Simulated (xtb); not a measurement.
# GFN2-xTB run of Si2N2H8 (SMILES N[SiH2][SiH2]N)

Aim: the vertical ionisation energy of Si2N2H8 at GFN2-xTB, from 2 runs. 

Program for the calculation: xtb 6.7.1.

6 further runs of the same task are left out: 6 set aside as unsound or not needed.

### Step 1. The molecule

The species is Si2N2H8 (12 atoms), meant as a singlet with charge 0. As SMILES, `N[SiH2][SiH2]N`. The coordinates come from a PBE0-D4/def2-TZVP relaxation. This is one conformer, not always the lowest.

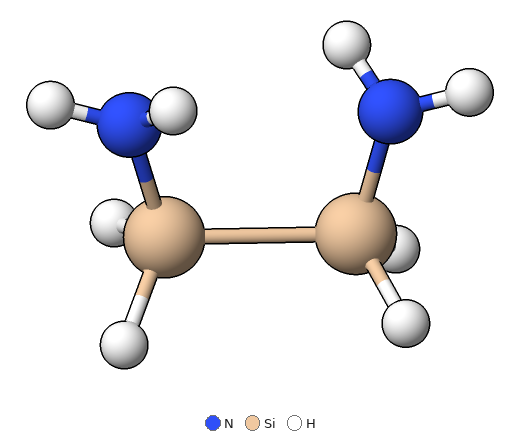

The structure, seen from a chosen angle (nitrogen blue, silicon light orange, hydrogen white).

### Step 2. Energy and gradient at GFN2-xTB

mol.coord

```
$coord
     -2.074730312227      2.572295200841     -1.135158483063  n
      0.448809954599      2.409022863673      0.935225459077  si
      1.712847759361     -1.847396259434      0.798598260267  si
     -0.577500303686     -3.315335513043     -1.012326284962  n
     -1.910891057222      1.663336934896     -2.802463842820  h
     -3.040002416685      4.201428092880     -1.343784247221  h
      2.628231094130      4.118469116009      0.358481045842  h
     -0.476399956018      3.177196533333      3.480497576336  h
      2.060179421067     -2.871438846369      3.413223326299  h
      4.187822064783     -2.195672784203     -0.496808998164  h
     -2.396928616475     -2.854620283860     -0.680490377478  h
     -0.415361802193     -5.162164854640     -1.450742745875  h
$end
```

The run is started by

```console
$ xtb mol.coord --grad > mol.out
```

Log (excerpt; [...] marks lines left out):

```text
* xtb version 6.7.1
[...]
          :  # basis functions                  36          :
[...]
          :  # electrons                        26          :
[...]
          :  Hamiltonian                  GFN2-xTB          :
[...]
          :  net charge                          0          :
          :  unpaired electrons                  0          :
[...]
   *** convergence criteria satisfied after 11 iterations ***
[...]
         ::                     SUMMARY                     ::
         :::::::::::::::::::::::::::::::::::::::::::::::::::::
         :: total energy             -13.394020719898 Eh    ::
         :: gradient norm              0.026599695353 Eh/a0 ::
         :: HOMO-LUMO gap              4.529045943320 eV    ::
         ::.................................................::
         :: SCC energy               -13.535159019772 Eh    ::
         :: -> isotropic ES            0.039784216181 Eh    ::
         :: -> anisotropic ES          0.007073416348 Eh    ::
         :: -> anisotropic XC          0.006450104375 Eh    ::
         :: -> dispersion             -0.007561007175 Eh    ::
         :: repulsion energy           0.141138299874 Eh    ::
         :: add. restraining           0.000000000000 Eh    ::
         :: total charge              -0.000000000000 e     ::
         :::::::::::::::::::::::::::::::::::::::::::::::::::::
[...]
        13        2.0000           -0.3399218              -9.2497 (HOMO)
        14                         -0.1734825              -4.7207 (LUMO)
[...]
     #   Z          covCN         q      C6AA      α(0)
     1   7 n        2.541    -0.417    30.882     8.253
     2  14 si       3.567     0.391   101.414    19.376
     3  14 si       3.567     0.391   101.415    19.376
     4   7 n        2.541    -0.417    30.881     8.253
     5   1 h        0.861     0.149     1.405     1.857
     6   1 h        0.861     0.138     1.482     1.907
     7   1 h        0.907    -0.133     6.893     4.107
     8   1 h        0.910    -0.129     6.702     4.050
     9   1 h        0.907    -0.133     6.894     4.107
    10   1 h        0.910    -0.129     6.703     4.050
    11   1 h        0.861     0.149     1.405     1.857
    12   1 h        0.861     0.138     1.482     1.907
[...]
     #   Z sym  total        # sym  WBO       # sym  WBO       # sym  WBO
 ---------------------------------------------------------------------------
     1   7 n    3.186 --     2 si   1.153     6 h    0.972     5 h    0.969
     2  14 si   3.813 --     1 n    1.153     8 h    0.885     7 h    0.879
                             3 si   0.799
     3  14 si   3.813 --     4 n    1.153    10 h    0.885     9 h    0.879
                             2 si   0.799
     4   7 n    3.186 --     3 si   1.153    12 h    0.972    11 h    0.969
     5   1 h    0.978 --     1 n    0.969
     6   1 h    0.981 --     1 n    0.972
     7   1 h    0.982 --     2 si   0.879
     8   1 h    0.983 --     2 si   0.885
     9   1 h    0.982 --     3 si   0.879
    10   1 h    0.983 --     3 si   0.885
    11   1 h    0.978 --     4 n    0.969
[...]
molecular dipole:
                 x           y           z       tot (Debye)
 q only:       -0.273      -0.074      -0.220
   full:       -0.498      -0.135      -0.402       1.662
molecular quadrupole (traceless):
[...]
          | TOTAL ENERGY              -13.394020719898 Eh   |
          | GRADIENT NORM               0.026599695353 Eh/α |
          | HOMO-LUMO GAP               4.529045943320 eV   |
           -------------------------------------------------
[...]
```

Standard error:

```text
normal termination of xtb
```

It took 0.059 s on 1 thread of Intel Xeon Platinum 8259CL at 2.50GHz (Skylake/Cascade Lake), shared host.

### Step 3. The doublet cation at the same level

struc.xyz

```xyz
12

N     -1.097900     1.361200    -0.600700
Si     0.237500     1.274800     0.494900
Si     0.906400    -0.977600     0.422600
N     -0.305600    -1.754400    -0.535700
H     -1.011200     0.880200    -1.483000
H     -1.608700     2.223300    -0.711100
H      1.390800     2.179400     0.189700
H     -0.252100     1.681300     1.841800
H      1.090200    -1.519500     1.806200
H      2.216100    -1.161900    -0.262900
H     -1.268400    -1.510600    -0.360100
H     -0.219800    -2.731700    -0.767700
```

The run is started by

```console
$ xtb struc.xyz --gfn 2 --json --chrg 1 -u 1 --grad | tee run.log
```

Log (excerpt; [...] marks lines left out):

```text
* xtb version 6.7.1
[...]
          :  # basis functions                  36          :
[...]
          :  # electrons                        25          :
[...]
          :  Hamiltonian                  GFN2-xTB          :
[...]
          :  net charge                          1          :
          :  unpaired electrons                  1          :
[...]
   *** convergence criteria satisfied after 12 iterations ***
[...]
         ::                     SUMMARY                     ::
         :::::::::::::::::::::::::::::::::::::::::::::::::::::
         :: total energy             -12.952990120340 Eh    ::
         :: gradient norm              0.075473875048 Eh/a0 ::
         :: HOMO-LUMO gap              4.231630063200 eV    ::
         ::.................................................::
         :: SCC energy               -13.094128420218 Eh    ::
         :: -> isotropic ES            0.118262063165 Eh    ::
         :: -> anisotropic ES         -0.004007360809 Eh    ::
         :: -> anisotropic XC          0.000653578296 Eh    ::
         :: -> dispersion             -0.005990991095 Eh    ::
         :: repulsion energy           0.141138299878 Eh    ::
         :: add. restraining           0.000000000000 Eh    ::
         :: total charge               1.000000000413 e     ::
         :::::::::::::::::::::::::::::::::::::::::::::::::::::
[...]
        13        1.0000           -0.5423116             -14.7570 (HOMO)
        14                         -0.3868020             -10.5254 (LUMO)
[...]
molecular dipole:
                 x           y           z       tot (Debye)
 q only:        0.285       0.065       0.226
   full:        0.333       0.078       0.264       1.098
molecular quadrupole (traceless):
[...]
          | TOTAL ENERGY              -12.952990120340 Eh   |
          | GRADIENT NORM               0.075473875048 Eh/α |
          | HOMO-LUMO GAP               4.231630063200 eV   |
           -------------------------------------------------
[...]
```

Standard error:

```text
normal termination of xtb
```

Run time: 0.047 s. Hardware: 1 thread of Intel Xeon Platinum 8259CL at 2.50GHz (Skylake/Cascade Lake), shared host.

### Step 4. Outcome

At GFN2-xTB:

```
                                          quantity          value
                     singlet Si2N2H8: total energy   -13.39402 Eh
                    singlet Si2N2H8: dipole moment         1.66 D
                      singlet Si2N2H8: HOMO energy       -9.25 eV
                      singlet Si2N2H8: LUMO energy       -4.72 eV
                    singlet Si2N2H8: HOMO–LUMO gap        4.53 eV
                singlet Si2N2H8: dispersion energy  -19.85 kJ/mol
         singlet Si2N2H8: largest force on an atom     0.755 eV/Å
   singlet Si2N2H8: mean polarisability (D4 model)     79.1 bohr³
                      doublet cation: total energy   -12.95299 Eh
       doublet cation: HOMO energy (partly filled)      -14.76 eV
                       doublet cation: LUMO energy      -10.53 eV
                 doublet cation: dispersion energy  -15.73 kJ/mol
          doublet cation: largest force on an atom     2.300 eV/Å
    doublet cation: mean polarisability (D4 model)     72.4 bohr³
vertical ionisation energy (to the doublet cation)      12.001 eV
```

The vertical ionisation energy comes to 12.00 eV (1158 kJ/mol). The largest force (singlet Si2N2H8) is 0.75 eV/Å: the shape isn't a stationary point for this species at this level. No empirical shift is applied, and without it xTB methods put this difference several eV too high. Mulliken charges (singlet Si2N2H8) run from -0.42 on N1 to +0.39 on Si2.
